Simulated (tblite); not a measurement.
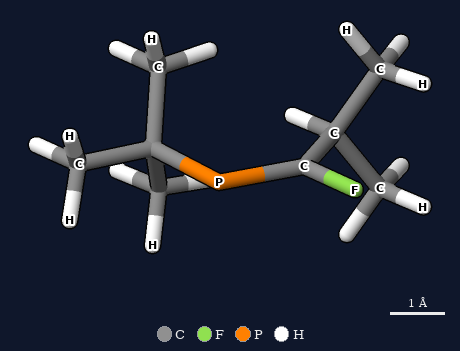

This is the input geometry for a relaxation of C8H16FP. A stick model, seen at a tilt.

The calculation used GFN2-xTB geometry optimisation, gas phase in tblite 0.8.0.

```xyz
26

C     2.7902   -0.4568   -0.7112
C     1.6933    0.4448   -0.1246
C     2.2623    1.8185    0.2209
C     1.1695   -0.1925    1.1465
F     2.1262   -0.3629    2.1027
P    -0.3831   -0.7642    1.6528
C    -1.6249   -0.4787    0.2505
C    -1.2679   -1.2882   -0.9973
C    -2.9862   -1.0117    0.7695
C    -1.8128    1.0084   -0.0584
H     2.3790   -1.4502   -0.9391
H     3.1691   -0.0288   -1.6373
H     3.6150   -0.5855   -0.0077
H     0.9140    0.5578   -0.8567
H     2.6255    2.3265   -0.6815
H     3.0718    1.7645    0.9527
H     1.4763    2.4607    0.6583
H    -2.0525   -1.1845   -1.7670
H    -0.3334   -0.9860   -1.4570
H    -1.1867   -2.3626   -0.7740
H    -3.7747   -0.8733    0.0125
H    -2.9526   -2.0746    1.0152
H    -3.3176   -0.4666    1.6800
H    -2.5990    1.1455   -0.8172
H    -0.9052    1.4865   -0.4522
H    -2.1167    1.5764    0.8328
```

**Where does the relaxation end?**

H22 moves most after the best rigid fit: 0.096 Å. By element the largest moves are H 0.096 Å, C 0.073 Å, F 0.067 Å, P 0.023 Å. Some distances before and after: C4–P6 1.730 → 1.680 Å, C7–C9 1.551 → 1.534 Å, C3–H17 1.105 → 1.088 Å, C2–C4 1.515 → 1.498 Å. Bond angles that change, for instance: C2–C4–P6 134.0° → 137.9°, C2–C4–F5 113.5° → 110.7°, C2–C3–H16 112.5° → 110.2°. Over 48 geometry steps the energy falls by 3.08 kcal/mol. Cost: 0.48 s on 1 thread of Arm Neoverse V1, with other jobs on the host.

Final geometry:

```xyz
26

C     2.7831   -0.4613   -0.6954
C     1.6888    0.4428   -0.1199
C     2.2545    1.8213    0.2348
C     1.1084   -0.1919    1.1072
F     2.0693   -0.3597    2.0668
P    -0.3854   -0.7530    1.6324
C    -1.6370   -0.4709    0.2251
C    -1.2842   -1.2777   -1.0234
C    -2.9553   -1.0093    0.7953
C    -1.8172    1.0131   -0.0895
H     2.3729   -1.4331   -0.9630
H     3.2130   -0.0062   -1.5847
H     3.5729   -0.6096    0.0372
H     0.9047    0.5662   -0.8680
H     2.6816    2.2877   -0.6501
H     3.0323    1.7261    0.9886
H     1.4700    2.4661    0.6262
H    -2.0895   -1.1940   -1.7527
H    -0.3667   -0.9329   -1.4919
H    -1.1622   -2.3298   -0.7703
H    -3.7563   -0.8981    0.0664
H    -2.8628   -2.0645    1.0471
H    -3.2331   -0.4669    1.6975
H    -2.6305    1.1398   -0.8036
H    -0.9214    1.4566   -0.5150
H    -2.0709    1.5618    0.8162
```

The end point in the same view:

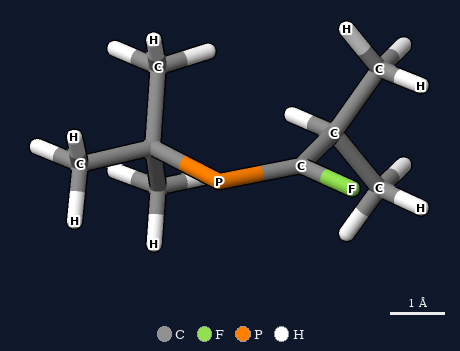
